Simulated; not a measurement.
# Electron bands of puckered GeSe monolayer

Puckered GeSe monolayer, with a = 4.246 Å and b = 3.958 Å in the plane. The plot shows bands calculated with the PBE functional (a plane-wave cutoff of 420 eV and 10 × 12 × 1 k-points). Zero is the top of the valence band.

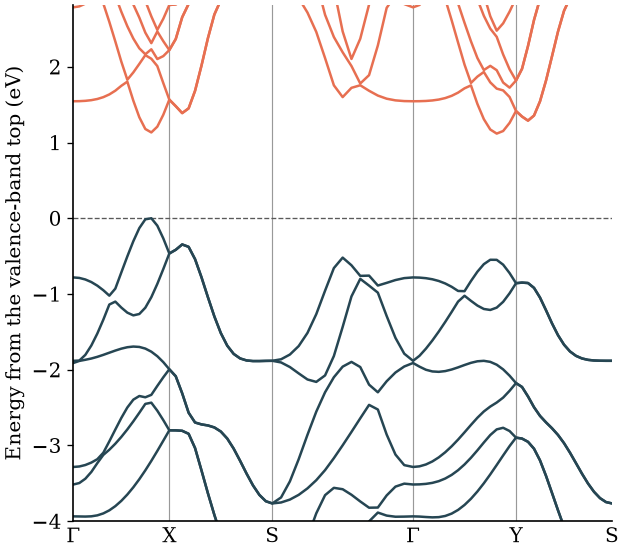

Along this path the valence-band top lies between X and Γ (about 19 % of the way from X) and the conduction-band bottom between Y and Γ (about 19 % of the way from Y). The gap between them is 1.12 eV and indirect; the smallest vertical gap is 1.13 eV, between X and Γ (about 19 % of the way from X). PBE as a rule gives too small a gap, so the measured one is probably larger. The run leaves out spin–orbit coupling, which splits some of these bands by up to a few tenths of an eV.

| point | highest filled (eV) | lowest empty (eV) | difference (eV) |
| --- | --- | --- | --- |
| Γ | −0.78 | 1.54 | 2.33 |
| X | −0.47 | 1.57 | 2.03 |
| S | −1.88 | 3.15 | 5.04 |
| Y | −0.86 | 1.42 | 2.27 |

Some of these levels lie outside the frame of the plot.

Measured cost: 48 s on 2 threads of Intel Xeon Platinum 8259CL at 2.50GHz (Skylake/Cascade Lake), shared host (SCF, bands and DOS, PBE-D3(BJ), GeSe, 4 atoms, k-mesh 10×12×1, cutoff 420 eV).
